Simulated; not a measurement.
# C₂H₇Al: molecular dynamics (part 1 of 4)

System: C₂H₇Al.
Method: RKS PBE0-D4/def2-SVPD.

It belongs to a series of runs on one base structure; here: dynamics from the highest image of the converged band. Figures and captions count atoms from 1; the log counts them from 0 in places.

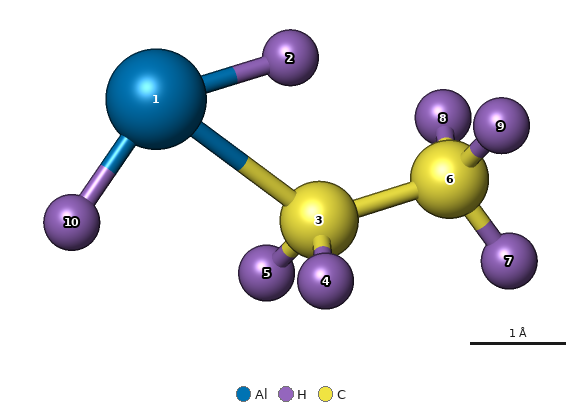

*The structure as given in the input (ball-and-stick view, seen at a tilt; atoms are numbered from 1 in the order of the input). Sticks mark near contacts.*

Bond lengths as drawn: Al–C 2.28 Å, Al–H 1.57 to 1.58 Å, C–C 1.52 Å and C–H 1.10 Å.

### Input
```yaml
crystal:
  periodic: [false, false, false]
  atoms:
    - { symbol: Al, position_ang: [-0.213759, -0.022607, 0.547512] }
    - { symbol: H, position_ang: [0.891711, 0.546975, 1.500201] }
    - { symbol: C, position_ang: [2.034846, 0.139953, 0.226907] }
    - { symbol: H, position_ang: [2.183231, -0.934805, 0.018352] }
    - { symbol: H, position_ang: [2.020834, 0.679795, -0.734617] }
    - { symbol: C, position_ang: [3.098779, 0.680419, 1.164266] }
    - { symbol: H, position_ang: [4.109649, 0.583354, 0.737651] }
    - { symbol: H, position_ang: [2.943019, 1.747913, 1.384997] }
    - { symbol: H, position_ang: [3.103686, 0.148729, 2.128759] }
    - { symbol: H, position_ang: [-0.379097, -0.621326, -0.907129] }
basis:
  gaussian: { orbitals: def2-SVPD }
hamiltonian:
  xc: pbe0
  dispersion: d4
md:
  timestep: 0.5
  n_steps: 200
  ensemble: nve
  temperature: 100.0
  initial_velocities: maxwell_boltzmann
  seed: 9161
```

Run as:
```bash
dft run input.yaml --threads 4 --pin off --max-ram 5120MiB --backend cpu --events-out ev --progress --plain --runs-dir out
```

### What the program printed
```
Engine: dft, x86_64-unknown-linux-gnu
Functional definition: PBE0
  parameter a = 0.25
  parameter kappa = 0.804
  parameter beta = 0.06672455060314922
  exchange = (1 - a)*pbe_x(kappa = kappa, mu = beta*pi^2/3) + a*exact_x
  correlation = pbe_c(beta = beta)
1031 factors; their error is unknown
mean field evaluation 1: about -8762.4386 eV, gradient 5.7e1 eV
mean field evaluation 2: about -8733.4892 eV, gradient 1.0e2 eV
mean field evaluation 4: about -8771.7211 eV, gradient 1.1e1 eV
mean field evaluation 8: about -8772.1161 eV, gradient 1.6e-1 eV
mean field evaluation 16: about -8772.1594 eV, gradient 1.3e-4 eV
mean field -8772.15938900 eV, -322.3709115624 hartree, gradient 1.8e-5 eV, S^2 0.000000; 0 other end points of the search recorded, 0 dependent functions left out
the calculation of the forces begins
reference -8772.15942712 eV, -322.3709129633 hartree; 16, 16 occupied and 104, 104 virtual orbitals, 1031 factors
md step     0: t =     0.00 fs  T =   100.0 K  F+E_penalty+E_count = -8772.28372233 eV  E_kin = 0.103408 eV  conserved = -8772.18031433 eV  (28 SCF iters)
these checks for a lower state are left out or cut short: starts, cluster_reference, orbital_swaps, neighbouring_geometries, increment
1031 factors; their error is unknown
mean field -8772.15644888 eV, -322.3708035153 hartree, gradient 1.4e-5 eV, S^2 0.000000; 0 other end points of the search recorded, 0 dependent functions left out
the calculation of the forces begins
reference -8772.15648696 eV, -322.3708049144 hartree; 16, 16 occupied and 104, 104 virtual orbitals, 1031 factors
md step     1: t =     0.50 fs  T =    97.1 K  F+E_penalty+E_count = -8772.28072820 eV  E_kin = 0.100453 eV  conserved = -8772.18027498 eV  (32 SCF iters)
[... from here on the SCF iterations and repeated set-up lines of each step are left out, up to the last step ...]
md step     2: t =     1.00 fs  T =    89.3 K  F+E_penalty+E_count = -8772.27253006 eV  E_kin = 0.092380 eV  conserved = -8772.18015038 eV  (31 SCF iters)
md step     3: t =     1.50 fs  T =    78.5 K  F+E_penalty+E_count = -8772.26110166 eV  E_kin = 0.081125 eV  conserved = -8772.17997664 eV  (31 SCF iters)
md step     4: t =     2.00 fs  T =    67.1 K  F+E_penalty+E_count = -8772.24916990 eV  E_kin = 0.069360 eV  conserved = -8772.17981009 eV  (31 SCF iters)
md step     5: t =     2.50 fs  T =    57.7 K  F+E_penalty+E_count = -8772.23933643 eV  E_kin = 0.059630 eV  conserved = -8772.17970643 eV  (31 SCF iters)
md step     6: t =     3.00 fs  T =    51.8 K  F+E_penalty+E_count = -8772.23322500 eV  E_kin = 0.053530 eV  conserved = -8772.17969468 eV  (31 SCF iters)
md step     7: t =     3.50 fs  T =    49.6 K  F+E_penalty+E_count = -8772.23103442 eV  E_kin = 0.051270 eV  conserved = -8772.17976463 eV  (31 SCF iters)
md step     8: t =     4.00 fs  T =    50.1 K  F+E_penalty+E_count = -8772.23168879 eV  E_kin = 0.051815 eV  conserved = -8772.17987403 eV  (31 SCF iters)
md step     9: t =     4.50 fs  T =    51.7 K  F+E_penalty+E_count = -8772.23348054 eV  E_kin = 0.053510 eV  conserved = -8772.17997059 eV  (31 SCF iters)
md step    10: t =     5.00 fs  T =    53.1 K  F+E_penalty+E_count = -8772.23487914 eV  E_kin = 0.054865 eV  conserved = -8772.18001419 eV  (31 SCF iters)
md step    11: t =     5.50 fs  T =    53.4 K  F+E_penalty+E_count = -8772.23516438 eV  E_kin = 0.055175 eV  conserved = -8772.17998897 eV  (31 SCF iters)
md step    12: t =     6.00 fs  T =    53.0 K  F+E_penalty+E_count = -8772.23469044 eV  E_kin = 0.054787 eV  conserved = -8772.17990321 eV  (31 SCF iters)
md step    13: t =     6.50 fs  T =    53.2 K  F+E_penalty+E_count = -8772.23477217 eV  E_kin = 0.054991 eV  conserved = -8772.17978134 eV  (31 SCF iters)
md step    14: t =     7.00 fs  T =    55.8 K  F+E_penalty+E_count = -8772.23730750 eV  E_kin = 0.057653 eV  conserved = -8772.17965431 eV  (31 SCF iters)
md step    15: t =     7.50 fs  T =    62.6 K  F+E_penalty+E_count = -8772.24428942 eV  E_kin = 0.064738 eV  conserved = -8772.17955095 eV  (31 SCF iters)
md step    16: t =     8.00 fs  T =    75.3 K  F+E_penalty+E_count = -8772.25734988 eV  E_kin = 0.077860 eV  conserved = -8772.17949017 eV  (31 SCF iters)
md step    17: t =     8.50 fs  T =    94.7 K  F+E_penalty+E_count = -8772.27745399 eV  E_kin = 0.097977 eV  conserved = -8772.17947708 eV  (31 SCF iters)
md step    18: t =     9.00 fs  T =   121.2 K  F+E_penalty+E_count = -8772.30482063 eV  E_kin = 0.125320 eV  conserved = -8772.17950040 eV  (28 SCF iters)
md step    19: t =     9.50 fs  T =   154.3 K  F+E_penalty+E_count = -8772.33910643 eV  E_kin = 0.159573 eV  conserved = -8772.17953379 eV  (31 SCF iters)
md step    20: t =    10.00 fs  T =   193.7 K  F+E_penalty+E_count = -8772.37983223 eV  E_kin = 0.200291 eV  conserved = -8772.17954107 eV  (30 SCF iters)
md step    21: t =    10.50 fs  T =   239.3 K  F+E_penalty+E_count = -8772.42696829 eV  E_kin = 0.247483 eV  conserved = -8772.17948547 eV  (30 SCF iters)
md step    22: t =    11.00 fs  T =   292.2 K  F+E_penalty+E_count = -8772.48152704 eV  E_kin = 0.302183 eV  conserved = -8772.17934425 eV  (32 SCF iters)
md step    23: t =    11.50 fs  T =   354.7 K  F+E_penalty+E_count = -8772.54593708 eV  E_kin = 0.366808 eV  conserved = -8772.17912919 eV  (30 SCF iters)
md step    24: t =    12.00 fs  T =   430.3 K  F+E_penalty+E_count = -8772.62389406 eV  E_kin = 0.444983 eV  conserved = -8772.17891119 eV  (30 SCF iters, 3 dispersion substeps)
md step    25: t =    12.50 fs  T =   522.7 K  F+E_penalty+E_count = -8772.71932054 eV  E_kin = 0.540469 eV  conserved = -8772.17885190 eV  (31 SCF iters, 3 dispersion substeps)
md step    26: t =    13.00 fs  T =   633.2 K  F+E_penalty+E_count = -8772.83405289 eV  E_kin = 0.654828 eV  conserved = -8772.17922525 eV  (29 SCF iters, 3 dispersion substeps)
md step    27: t =    13.50 fs  T =   757.7 K  F+E_penalty+E_count = -8772.96396899 eV  E_kin = 0.783548 eV  conserved = -8772.18042082 eV  (29 SCF iters, 3 dispersion substeps)
md step    28: t =    14.00 fs  T =   880.8 K  F+E_penalty+E_count = -8773.09368181 eV  E_kin = 0.910815 eV  conserved = -8772.18286642 eV  (29 SCF iters, 3 dispersion substeps)
md step    29: t =    14.50 fs  T =   971.5 K  F+E_penalty+E_count = -8773.19127828 eV  E_kin = 1.004575 eV  conserved = -8772.18670314 eV  (29 SCF iters, 3 dispersion substeps)
md step    30: t =    15.00 fs  T =   983.8 K  F+E_penalty+E_count = -8773.20835191 eV  E_kin = 1.017376 eV  conserved = -8772.19097605 eV  (28 SCF iters, 3 dispersion substeps)
md step    31: t =    15.50 fs  T =   875.0 K  F+E_penalty+E_count = -8773.09735076 eV  E_kin = 0.904859 eV  conserved = -8772.19249172 eV  (29 SCF iters, 3 dispersion substeps)
md step    32: t =    16.00 fs  T =   650.7 K  F+E_penalty+E_count = -8772.85964372 eV  E_kin = 0.672921 eV  conserved = -8772.18672236 eV  (29 SCF iters, 3 dispersion substeps)
md step    33: t =    16.50 fs  T =   414.1 K  F+E_penalty+E_count = -8772.60297411 eV  E_kin = 0.428221 eV  conserved = -8772.17475323 eV  (29 SCF iters, 3 dispersion substeps)
md step    34: t =    17.00 fs  T =   330.0 K  F+E_penalty+E_count = -8772.51005022 eV  E_kin = 0.341273 eV  conserved = -8772.16877714 eV  (29 SCF iters, 3 dispersion substeps)
md step    35: t =    17.50 fs  T =   473.7 K  F+E_penalty+E_count = -8772.66649696 eV  E_kin = 0.489794 eV  conserved = -8772.17670289 eV  (27 SCF iters, 3 dispersion substeps)
md step    36: t =    18.00 fs  T =   744.5 K  F+E_penalty+E_count = -8772.95812053 eV  E_kin = 0.769829 eV  conserved = -8772.18829109 eV  (28 SCF iters, 3 dispersion substeps)
md step    37: t =    18.50 fs  T =   979.1 K  F+E_penalty+E_count = -8773.20516854 eV  E_kin = 1.012450 eV  conserved = -8772.19271817 eV  (28 SCF iters, 3 dispersion substeps)
md step    38: t =    19.00 fs  T =  1091.2 K  F+E_penalty+E_count = -8773.31896260 eV  E_kin = 1.128437 eV  conserved = -8772.19052544 eV  (27 SCF iters, 3 dispersion substeps)
md step    39: t =    19.50 fs  T =  1086.9 K  F+E_penalty+E_count = -8773.31023248 eV  E_kin = 1.123900 eV  conserved = -8772.18633254 eV  (28 SCF iters, 3 dispersion substeps)
md step    40: t =    20.00 fs  T =  1010.9 K  F+E_penalty+E_count = -8773.22823060 eV  E_kin = 1.045377 eV  conserved = -8772.18285321 eV  (29 SCF iters, 3 dispersion substeps)
md step    41: t =    20.50 fs  T =   907.0 K  F+E_penalty+E_count = -8773.11863259 eV  E_kin = 0.937936 eV  conserved = -8772.18069644 eV  (29 SCF iters, 3 dispersion substeps)
md step    42: t =    21.00 fs  T =   804.1 K  F+E_penalty+E_count = -8773.01110957 eV  E_kin = 0.831506 eV  conserved = -8772.17960334 eV  (30 SCF iters, 3 dispersion substeps)
md step    43: t =    21.50 fs  T =   717.4 K  F+E_penalty+E_count = -8772.92107423 eV  E_kin = 0.741900 eV  conserved = -8772.17917387 eV  (30 SCF iters, 3 dispersion substeps)
md step    44: t =    22.00 fs  T =   653.3 K  F+E_penalty+E_count = -8772.85465861 eV  E_kin = 0.675563 eV  conserved = -8772.17909543 eV  (30 SCF iters, 3 dispersion substeps)
md step    45: t =    22.50 fs  T =   612.9 K  F+E_penalty+E_count = -8772.81296222 eV  E_kin = 0.633794 eV  conserved = -8772.17916866 eV  (30 SCF iters, 3 dispersion substeps)
md step    46: t =    23.00 fs  T =   595.3 K  F+E_penalty+E_count = -8772.79482998 eV  E_kin = 0.615542 eV  conserved = -8772.17928806 eV  (30 SCF iters, 3 dispersion substeps)
md step    47: t =    23.50 fs  T =   598.5 K  F+E_penalty+E_count = -8772.79832723 eV  E_kin = 0.618914 eV  conserved = -8772.17941342 eV  (30 SCF iters, 3 dispersion substeps)
md step    48: t =    24.00 fs  T =   620.6 K  F+E_penalty+E_count = -8772.82130071 eV  E_kin = 0.641761 eV  conserved = -8772.17953969 eV  (30 SCF iters, 3 dispersion substeps)
md step    49: t =    24.50 fs  T =   659.3 K  F+E_penalty+E_count = -8772.86147683 eV  E_kin = 0.681810 eV  conserved = -8772.17966690 eV  (30 SCF iters, 3 dispersion substeps)
md step    50: t =    25.00 fs  T =   712.5 K  F+E_penalty+E_count = -8772.91651735 eV  E_kin = 0.736735 eV  conserved = -8772.17978266 eV  (30 SCF iters, 3 dispersion substeps)
md step    51: t =    25.50 fs  T =   777.9 K  F+E_penalty+E_count = -8772.98426383 eV  E_kin = 0.804397 eV  conserved = -8772.17986652 eV  (30 SCF iters, 3 dispersion substeps)
md step    52: t =    26.00 fs  T =   854.1 K  F+E_penalty+E_count = -8773.06309906 eV  E_kin = 0.883187 eV  conserved = -8772.17991241 eV  (30 SCF iters, 3 dispersion substeps)
md step    53: t =    26.50 fs  T =   940.1 K  F+E_penalty+E_count = -8773.15209461 eV  E_kin = 0.972136 eV  conserved = -8772.17995852 eV  (30 SCF iters, 3 dispersion substeps)
md step    54: t =    27.00 fs  T =  1035.1 K  F+E_penalty+E_count = -8773.25051800 eV  E_kin = 1.070403 eV  conserved = -8772.18011476 eV  (30 SCF iters, 3 dispersion substeps)
md step    55: t =    27.50 fs  T =  1137.0 K  F+E_penalty+E_count = -8773.35630873 eV  E_kin = 1.175727 eV  conserved = -8772.18058133 eV  (30 SCF iters, 3 dispersion substeps)
md step    56: t =    28.00 fs  T =  1239.4 K  F+E_penalty+E_count = -8773.46328857 eV  E_kin = 1.281647 eV  conserved = -8772.18164126 eV  (28 SCF iters, 3 dispersion substeps)
md step    57: t =    28.50 fs  T =  1328.5 K  F+E_penalty+E_count = -8773.55737062 eV  E_kin = 1.373799 eV  conserved = -8772.18357168 eV  (26 SCF iters, 3 dispersion substeps)
md step    58: t =    29.00 fs  T =  1380.0 K  F+E_penalty+E_count = -8773.61338309 eV  E_kin = 1.427034 eV  conserved = -8772.18634951 eV  (29 SCF iters, 3 dispersion substeps)
md step    59: t =    29.50 fs  T =  1361.7 K  F+E_penalty+E_count = -8773.59712904 eV  E_kin = 1.408106 eV  conserved = -8772.18902297 eV  (28 SCF iters, 3 dispersion substeps)
md step    60: t =    30.00 fs  T =  1249.9 K  F+E_penalty+E_count = -8773.48155456 eV  E_kin = 1.292475 eV  conserved = -8772.18907980 eV  (28 SCF iters, 3 dispersion substeps)
md step    61: t =    30.50 fs  T =  1063.5 K  F+E_penalty+E_count = -8773.28347467 eV  E_kin = 1.099788 eV  conserved = -8772.18368659 eV  (29 SCF iters, 3 dispersion substeps)
md step    62: t =    31.00 fs  T =   892.9 K  F+E_penalty+E_count = -8773.09804430 eV  E_kin = 0.923346 eV  conserved = -8772.17469862 eV  (30 SCF iters, 3 dispersion substeps)
md step    63: t =    31.50 fs  T =   861.7 K  F+E_penalty+E_count = -8773.06204181 eV  E_kin = 0.891066 eV  conserved = -8772.17097602 eV  (30 SCF iters, 3 dispersion substeps)
md step    64: t =    32.00 fs  T =  1016.8 K  F+E_penalty+E_count = -8773.22886434 eV  E_kin = 1.051445 eV  conserved = -8772.17741977 eV  (30 SCF iters, 3 dispersion substeps)
md step    65: t =    32.50 fs  T =  1273.9 K  F+E_penalty+E_count = -8773.50412896 eV  E_kin = 1.317318 eV  conserved = -8772.18681085 eV  (28 SCF iters, 3 dispersion substeps)
md step    66: t =    33.00 fs  T =  1500.0 K  F+E_penalty+E_count = -8773.74230332 eV  E_kin = 1.551167 eV  conserved = -8772.19113653 eV  (28 SCF iters, 3 dispersion substeps)
md step    67: t =    33.50 fs  T =  1617.6 K  F+E_penalty+E_count = -8773.86279116 eV  E_kin = 1.672736 eV  conserved = -8772.19005494 eV  (28 SCF iters, 3 dispersion substeps)
md step    68: t =    34.00 fs  T =  1623.3 K  F+E_penalty+E_count = -8773.86537218 eV  E_kin = 1.678583 eV  conserved = -8772.18678946 eV  (29 SCF iters, 3 dispersion substeps)
md step    69: t =    34.50 fs  T =  1551.6 K  F+E_penalty+E_count = -8773.78813717 eV  E_kin = 1.604457 eV  conserved = -8772.18368029 eV  (29 SCF iters, 3 dispersion substeps)
md step    70: t =    35.00 fs  T =  1441.4 K  F+E_penalty+E_count = -8773.67206974 eV  E_kin = 1.490558 eV  conserved = -8772.18151154 eV  (29 SCF iters, 3 dispersion substeps)
md step    71: t =    35.50 fs  T =  1321.9 K  F+E_penalty+E_count = -8773.54717540 eV  E_kin = 1.366926 eV  conserved = -8772.18024949 eV  (29 SCF iters, 3 dispersion substeps)
md step    72: t =    36.00 fs  T =  1210.6 K  F+E_penalty+E_count = -8773.43149960 eV  E_kin = 1.251886 eV  conserved = -8772.17961353 eV  (29 SCF iters, 3 dispersion substeps)
md step    73: t =    36.50 fs  T =  1117.0 K  F+E_penalty+E_count = -8773.33440438 eV  E_kin = 1.155076 eV  conserved = -8772.17932810 eV  (29 SCF iters, 3 dispersion substeps)
md step    74: t =    37.00 fs  T =  1045.1 K  F+E_penalty+E_count = -8773.25991536 eV  E_kin = 1.080738 eV  conserved = -8772.17917711 eV  (30 SCF iters, 3 dispersion substeps)
md step    75: t =    37.50 fs  T =   996.8 K  F+E_penalty+E_count = -8773.20981781 eV  E_kin = 1.030791 eV  conserved = -8772.17902642 eV  (28 SCF iters, 3 dispersion substeps)
md step    76: t =    38.00 fs  T =   974.2 K  F+E_penalty+E_count = -8773.18622043 eV  E_kin = 1.007378 eV  conserved = -8772.17884214 eV  (31 SCF iters, 3 dispersion substeps)
md step    77: t =    38.50 fs  T =   980.0 K  F+E_penalty+E_count = -8773.19205478 eV  E_kin = 1.013411 eV  conserved = -8772.17864396 eV  (31 SCF iters, 3 dispersion substeps)
md step    78: t =    39.00 fs  T =  1017.3 K  F+E_penalty+E_count = -8773.23046911 eV  E_kin = 1.051988 eV  conserved = -8772.17848100 eV  (31 SCF iters, 3 dispersion substeps)
md step    79: t =    39.50 fs  T =  1088.5 K  F+E_penalty+E_count = -8773.30402784 eV  E_kin = 1.125603 eV  conserved = -8772.17842453 eV  (30 SCF iters, 3 dispersion substeps)
md step    80: t =    40.00 fs  T =  1194.6 K  F+E_penalty+E_count = -8773.41388773 eV  E_kin = 1.235315 eV  conserved = -8772.17857241 eV  (30 SCF iters, 3 dispersion substeps)
md step    81: t =    40.50 fs  T =  1334.0 K  F+E_penalty+E_count = -8773.55860283 eV  E_kin = 1.379505 eV  conserved = -8772.17909801 eV  (30 SCF iters, 3 dispersion substeps)
md step    82: t =    41.00 fs  T =  1499.6 K  F+E_penalty+E_count = -8773.73103185 eV  E_kin = 1.550754 eV  conserved = -8772.18027753 eV  (29 SCF iters, 3 dispersion substeps)
md step    83: t =    41.50 fs  T =  1674.1 K  F+E_penalty+E_count = -8773.91359104 eV  E_kin = 1.731139 eV  conserved = -8772.18245220 eV  (29 SCF iters, 3 dispersion substeps)
md step    84: t =    42.00 fs  T =  1825.9 K  F+E_penalty+E_count = -8774.07398538 eV  E_kin = 1.888116 eV  conserved = -8772.18586925 eV  (29 SCF iters, 3 dispersion substeps)
md step    85: t =    42.50 fs  T =  1909.5 K  F+E_penalty+E_count = -8774.16480517 eV  E_kin = 1.974549 eV  conserved = -8772.19025630 eV  (29 SCF iters, 3 dispersion substeps)
md step    86: t =    43.00 fs  T =  1873.4 K  F+E_penalty+E_count = -8774.13101830 eV  E_kin = 1.937242 eV  conserved = -8772.19377678 eV  (29 SCF iters, 3 dispersion substeps)
md step    87: t =    43.50 fs  T =  1690.0 K  F+E_penalty+E_count = -8773.93974295 eV  E_kin = 1.747582 eV  conserved = -8772.19216084 eV  (29 SCF iters, 3 dispersion substeps)
md step    88: t =    44.00 fs  T =  1410.8 K  F+E_penalty+E_count = -8773.64086621 eV  E_kin = 1.458854 eV  conserved = -8772.18201195 eV  (28 SCF iters, 3 dispersion substeps)
md step    89: t =    44.50 fs  T =  1191.5 K  F+E_penalty+E_count = -8773.40200191 eV  E_kin = 1.232110 eV  conserved = -8772.16989156 eV  (28 SCF iters, 3 dispersion substeps)
md step    90: t =    45.00 fs  T =  1191.6 K  F+E_penalty+E_count = -8773.40218304 eV  E_kin = 1.232220 eV  conserved = -8772.16996301 eV  (29 SCF iters, 3 dispersion substeps)
md step    91: t =    45.50 fs  T =  1410.6 K  F+E_penalty+E_count = -8773.64062163 eV  E_kin = 1.458677 eV  conserved = -8772.18194442 eV  (28 SCF iters, 3 dispersion substeps)
md step    92: t =    46.00 fs  T =  1690.8 K  F+E_penalty+E_count = -8773.94010287 eV  E_kin = 1.748387 eV  conserved = -8772.19171547 eV  (28 SCF iters, 3 dispersion substeps)
md step    93: t =    46.50 fs  T =  1880.7 K  F+E_penalty+E_count = -8774.13798012 eV  E_kin = 1.944803 eV  conserved = -8772.19317680 eV  (28 SCF iters, 3 dispersion substeps)
md step    94: t =    47.00 fs  T =  1931.0 K  F+E_penalty+E_count = -8774.18665274 eV  E_kin = 1.996829 eV  conserved = -8772.18982325 eV  (29 SCF iters, 3 dispersion substeps)
md step    95: t =    47.50 fs  T =  1867.7 K  F+E_penalty+E_count = -8774.11707773 eV  E_kin = 1.931321 eV  conserved = -8772.18575649 eV  (27 SCF iters, 3 dispersion substeps)
md step    96: t =    48.00 fs  T =  1738.2 K  F+E_penalty+E_count = -8773.98012546 eV  E_kin = 1.797471 eV  conserved = -8772.18265458 eV  (30 SCF iters, 3 dispersion substeps)
md step    97: t =    48.50 fs  T =  1583.6 K  F+E_penalty+E_count = -8773.81823054 eV  E_kin = 1.637558 eV  conserved = -8772.18067230 eV  (30 SCF iters, 3 dispersion substeps)
md step    98: t =    49.00 fs  T =  1431.8 K  F+E_penalty+E_count = -8773.66010265 eV  E_kin = 1.480586 eV  conserved = -8772.17951632 eV  (30 SCF iters, 3 dispersion substeps)
md step    99: t =    49.50 fs  T =  1299.9 K  F+E_penalty+E_count = -8773.52312022 eV  E_kin = 1.344230 eV  conserved = -8772.17888992 eV  (30 SCF iters, 3 dispersion substeps)
md step   100: t =    50.00 fs  T =  1197.0 K  F+E_penalty+E_count = -8773.41638827 eV  E_kin = 1.237825 eV  conserved = -8772.17856368 eV  (30 SCF iters, 3 dispersion substeps)
md step   101: t =    50.50 fs  T =  1127.5 K  F+E_penalty+E_count = -8773.34430598 eV  E_kin = 1.165892 eV  conserved = -8772.17841424 eV  (31 SCF iters, 3 dispersion substeps)
```

The PBE0-D4/def2-SVPD dynamics run behind this (10 atoms in its input) took 3.9 min on 4 threads of Intel Xeon Platinum 8259CL (Skylake/Cascade Lake), with a peak memory of 0.26 GiB. The host was shared with other jobs. The program was a development build.
